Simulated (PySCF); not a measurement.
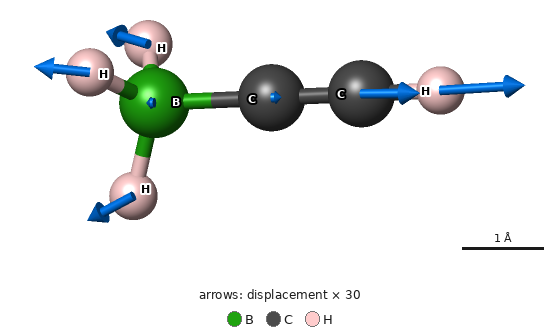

This is a relaxation of C₂H₄B (charge −1). The starting structure is drawn; blue arrows show the displacements, 30 times their true length. The two geometries are superimposed by the best rigid fit.

The picture is a ball-and-stick view, seen at a tilt.

The start comes from GFN2-xTB.

Level of theory: PBE0-D3(BJ)/def2-SVP geometry optimisation, gas phase in PySCF. 

### Which element moves most?

Hydrogen: up to 0.038 Å, against 0.026 Å for carbon.

### Describe the change and its energy.

Over 2 geometry steps the energy falls by 3.58 kJ/mol. Largest force component: 2.1 eV/Å at the start, 0.022 eV/Å at the end. The largest move after the best rigid fit is that of an H atom, 0.038 Å. By element the largest moves are H 0.038 Å, C 0.026 Å, B 0.004 Å. Among the contacts that change: C–C 1.205 → 1.227 Å, B–H 1.231 → 1.246 Å, C–H 1.062 → 1.073 Å, B–C 1.574 → 1.582 Å.

Limits of the set-up: the basis has no diffuse functions, which an anion needs.

Time and hardware: the PBE0-D3(BJ)/def2-SVP geometry optimisation behind this (7 atoms in its input) took 2.8 s of wall time on one thread (processor not recorded).
